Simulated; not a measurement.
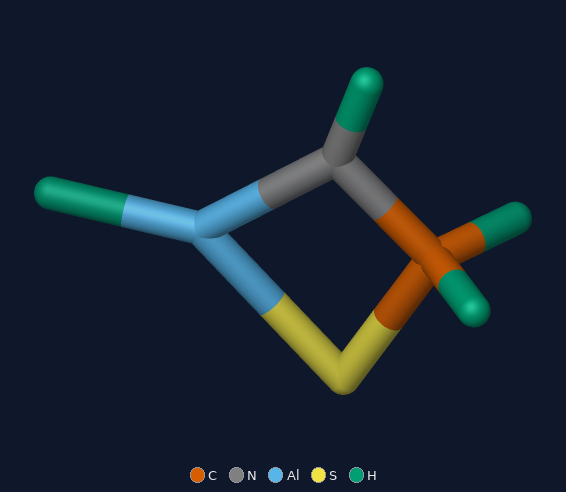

Computed geometry: PBE0-D4/def2-TZVP optimisation. No frequency run is at hand to confirm it as a minimum. Method: RKS PBE-D4/def2-TZVPP.

Computed properties:

The species is CH₄AlNS (`C1[NH][AlH][S]1`).
- dispersion correction: −17.9 kJ/mol

Time and hardware: the PBE-D4/def2-TZVPP run behind this (8 atoms in its input) took 1.6 s on 2 threads of Intel Xeon 6975P-C. The host was shared, and the program was a development build.
